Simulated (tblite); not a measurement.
**CH3NOS (SMILES NC(O)=S) at GFN2-xTB**

What is the energy change on altering one bond length of CH3NOS at GFN2-xTB? Input form: a Python script.

The results are computed with tblite 0.8.0.

31 further runs of the same task are left out: 31 set aside as unsound or not needed.

## Step 1: The system as given

The species is CH3NOS (7 atoms), meant as a singlet with charge 0. SMILES: `NC(O)=S`. Geometry: relaxed at GFN2-xTB. This is one conformer, not always the lowest.

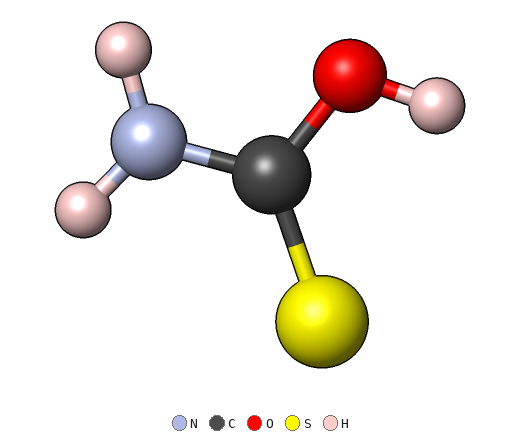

Viewed from a chosen angle; nitrogen light blue, carbon dark grey, oxygen red, sulfur yellow, hydrogen pink.

## Step 2: Energy and forces at GFN2-xTB

Input file calc.py:

```python
import json
import numpy as np
from tblite.interface import Calculator
from tblite.interface import symbols_to_numbers

geometry = """
N     -0.474190     0.934390    -0.107900
C     -0.040640    -0.322650     0.056250
O      1.288430    -0.444930    -0.032750
S     -1.033640    -1.593190     0.341380
H     -1.459310     1.122050    -0.065600
H      0.181310     1.675700    -0.289080
H      1.538040    -1.371380     0.097690
"""
lines = [l.split() for l in geometry.strip().splitlines()]
symbols = [l[0] for l in lines]
numbers = np.array(symbols_to_numbers(symbols))
positions = np.array([l[1:4] for l in lines], float) / 0.529177210903

tb = Calculator("GFN2-xTB", numbers, positions, charge=0, uhf=0)
tb.set("verbosity", 0)
tb.set("accuracy", 0.1)
tb.add("spin-polarization", 1.0)
wfn = tb.singlepoint()

print(f"E(total): {wfn.get('energy') * 2625.4996:.8f} kJ/mol")
eps = np.atleast_2d(wfn.get("orbital-energies")) * 27.211386
occ = np.atleast_2d(wfn.get("orbital-occupations"))
filled = occ.sum(axis=0) if eps.shape[0] == 1 else occ[0]
homo = np.nonzero(filled > 0.5)[0].max()
print(f"HOMO {eps[0, homo]:.4f} eV")
if homo + 1 < eps.shape[1]:
    print(f"LUMO {eps[0, homo + 1]:.4f} eV, gap {eps[0, homo + 1] - eps[0, homo]:.4f} eV")
mu = wfn.get("dipole") * 2.541746
print(f"Dipole moment: {np.linalg.norm(mu):.4f} D, components " + " ".join(f"{c:.4f}" for c in mu))
q = wfn.get("charges")
g = wfn.get("gradient")
print("atom     charge      dE/dx        dE/dy        dE/dz   (Eh/bohr)")
for i, s in enumerate(symbols):
    print(f"{s:<2}{i + 1:<3} {q[i]:9.4f} {g[i, 0]:12.7f} {g[i, 1]:12.7f} {g[i, 2]:12.7f}")
print(f"gradient norm {np.linalg.norm(g):.6f} Eh/bohr")
out = {k: np.asarray(wfn.get(k)).tolist() for k in ("energy", "gradient", "charges", "dipole", "orbital-energies", "orbital-occupations")}
out.update(symbols=symbols, positions=(positions * 0.529177210903).tolist())
json.dump(out, open("results.json", "w"))
```

Launch:

```
$ python calc.py
```

Log:

```text
E(total): -36496.62113675 kJ/mol
HOMO -9.7027 eV
LUMO -6.8856 eV, gap 2.8171 eV
Dipole moment: 3.9584 D, components 1.7520 3.4749 -0.7242
atom     charge      dE/dx        dE/dy        dE/dz   (Eh/bohr)
N 1     -0.2373   -0.0001406   -0.0000004    0.0001002
C 2      0.2844    0.0000922    0.0000367   -0.0000575
O 3     -0.3669   -0.0001834    0.0000183    0.0000081
S 4     -0.4339    0.0001337    0.0000607   -0.0000185
H 5      0.2107    0.0000533    0.0000111   -0.0000294
H 6      0.2038    0.0000575   -0.0000974   -0.0000204
H 7      0.3392   -0.0000127   -0.0000291    0.0000176
gradient norm 0.000342 Eh/bohr
```

Run time: 0.16 s. Hardware: 1 thread of Intel Xeon at 2.70GHz, shared host.

## Step 3: The distorted shape at the same level

Input file molecule.xyz:

```xyz
7

N     -0.670835     0.712002    -0.053547
C     -0.237285    -0.545038     0.110603
O      1.091785    -0.667318     0.021603
S     -1.230285    -1.815578     0.395733
H     -1.655955     0.899662    -0.011247
H      0.181310     1.675700    -0.289080
H      1.341395    -1.593768     0.152043
```

Input file run.py:

```python
# GFN2-xTB energy and gradient
import json
import numpy as np
from tblite.interface import Calculator
from tblite.interface import symbols_to_numbers

symbols = list(map(str, np.loadtxt("molecule.xyz", skiprows=2, usecols=0, dtype=str, ndmin=1)))
numbers = np.array(symbols_to_numbers(symbols))
positions = np.loadtxt("molecule.xyz", skiprows=2, usecols=(1, 2, 3), ndmin=2) / 0.529177210903

calculator = Calculator("GFN2-xTB", numbers, positions, charge=0, uhf=0)
calculator.set("verbosity", 0)
calculator.set("accuracy", 0.1)
calculator.add("spin-polarization", 1.0)
wfn = calculator.singlepoint()

print(f"E(total): {wfn.get('energy'):.8f} Eh")
eps = np.atleast_2d(wfn.get("orbital-energies")) * 27.211386
occ = np.atleast_2d(wfn.get("orbital-occupations"))
filled = occ.sum(axis=0) if eps.shape[0] == 1 else occ[0]
homo = np.nonzero(filled > 0.5)[0].max()
print("  MO   occupation   energy/eV")
for i in range(max(0, homo - 4), min(eps.shape[1], homo + 5)):
    print(f"{i + 1:4d} {filled[i]:10.4f} {eps[0, i]:12.4f}")
mu = wfn.get("dipole") * 2.541746
print(f"dipole: {np.linalg.norm(mu):.4f} D, components " + " ".join(f"{c:.4f}" for c in mu))
q = wfn.get("charges")
g = wfn.get("gradient")
print("atom     charge      dE/dx        dE/dy        dE/dz   (Eh/bohr)")
for i, s in enumerate(symbols):
    print(f"{s:<2}{i + 1:<3} {q[i]:9.4f} {g[i, 0]:12.7f} {g[i, 1]:12.7f} {g[i, 2]:12.7f}")
print(f"gradient norm {np.linalg.norm(g):.6f} Eh/bohr")
out = {k: np.asarray(wfn.get(k)).tolist() for k in ("energy", "gradient", "charges", "dipole", "orbital-energies", "orbital-occupations")}
out.update(symbols=symbols, positions=(positions * 0.529177210903).tolist())
json.dump(out, open("results.json", "w"))
```

Launch:

```
$ python run.py
```

Log:

```text
E(total): -13.86431903 Eh
  MO   occupation   energy/eV
   8     1.0000     -14.7368
   9     1.0000     -12.9659
  10     1.0000     -12.7337
  11     1.0000     -10.4085
  12     1.0000      -9.7279
  13     0.0000      -6.8064
  14     0.0000      -5.9324
  15     0.0000      -3.6109
  16     0.0000       0.0018
dipole: 4.0235 D, components 1.8377 3.5025 -0.7376
atom     charge      dE/dx        dE/dy        dE/dz   (Eh/bohr)
N 1     -0.2170   -0.0543117   -0.0486217    0.0128465
C 2      0.2858   -0.0041324   -0.0144427    0.0027028
O 3     -0.3673   -0.0007621    0.0011382   -0.0001277
S 4     -0.4311    0.0023349   -0.0004490   -0.0001340
H 5      0.2079   -0.0016736   -0.0042759    0.0008911
H 6      0.1831    0.0587605    0.0665216   -0.0161794
H 7      0.3386   -0.0002157    0.0001294    0.0000008
gradient norm 0.117818 Eh/bohr
```

It took 0.19 s on 1 thread of Intel Xeon at 2.70GHz, shared host.

## Step 4: Results

Level: GFN2-xTB.

| quantity | value |
| --- | --- |
| first shape: total energy | -13.90083 Eh |
| first shape: dipole moment | 3.96 D |
| first shape: HOMO energy | -9.70 eV |
| first shape: LUMO energy | -6.89 eV |
| first shape: HOMO–LUMO gap | 2.82 eV |
| first shape: largest force on an atom | 0.009 eV/Å |
| distorted shape: total energy | -13.86432 Eh |
| distorted shape: dipole moment | 4.02 D |
| distorted shape: HOMO energy | -9.73 eV |
| distorted shape: LUMO energy | -6.81 eV |
| distorted shape: HOMO–LUMO gap | 2.92 eV |
| distorted shape: largest force on an atom | 4.639 eV/Å |
| energy change with the N1–H6 bond stretched from 1.006 to 1.308 Å | 0.993 eV |

**Reading.** With the N1–H6 bond stretched from 1.006 to 1.308 Å the energy rises by 0.99 eV (95.9 kJ/mol).
